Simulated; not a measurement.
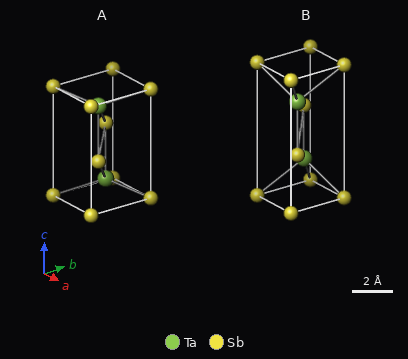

Two geometries of a crystal of Ta2Sb3 (built on the A-type sesquioxide_164 type) (coarse preliminary run), drawn at one scale. One is the start of a relaxation, the other its converged end. The picture is a ball-and-stick view of the cell of the calculation, seen slightly off an axis.

Computed with DFT PBE, scalar-relativistic, plane waves, PAW. (plane-wave cutoff 420 eV; k-point mesh 6 × 6 × 4; occupations gaussian; smearing width 0.1 eV; no spin polarisation; cell and atoms relaxed; force threshold 0.04 eV/Å; at most 70 steps)

Which geometry has the lower energy?

Structure A is the relaxed one. Case: A-type sesquioxide type (P-3m1, No. 164). The largest moves relative to the cell, 0.76 Å, are those of Ta atoms. By element the largest moves are Ta 0.76 Å, Sb 0.14 Å. Cell: a = b 4.395 → 4.931 Å (+12.2 %), c 6.837 → 5.606 Å (−18.0 %). Volume +3.2 %. Near-neighbour distances that change, for instance: Sb–Ta 4.102 → 2.738 Å, Ta–Ta 4.203 → 3.097 Å, Sb–Ta 2.646 → 3.226 Å, Sb–Ta 2.735 → 2.868 Å. New bonds form: Sb–Ta (4.10 → 2.74 Å), Ta–Ta (4.20 → 3.10 Å). Among the angles between lasting bonds that change: Ta–Sb–Ta 87.4° → 64.3°, Ta–Sb–Ta 92.6° → 115.7°. The space group stays P-3m1 (No. 164). The energy falls by 542 meV per atom in 9 accepted moves (11 points after the start). Largest force component: 2.7 eV/Å at the start, 0.016 eV/Å at the end. Pressure: 15.19 GPa at the start and 0.16 GPa at the end. The line search rejected the trial step at point 8 of the run. The SCF was repeated once at an unchanged geometry on a basis and grid sized afresh for the cell, which shifted the energy by 2.7 meV per atom at most.

Time and hardware: the PBE cell relaxation behind this (5 atoms in its input) took 1.7 min (wall time) on one thread of Arm Neoverse V2, with a peak memory of 0.43 GiB. Launch command: `dft run input.yaml --threads 1 --pin off --max-ram 2560MiB --backend cpu --events-out ev --progress --plain --runs-dir out`. The host was shared with other jobs. The program was a development build.
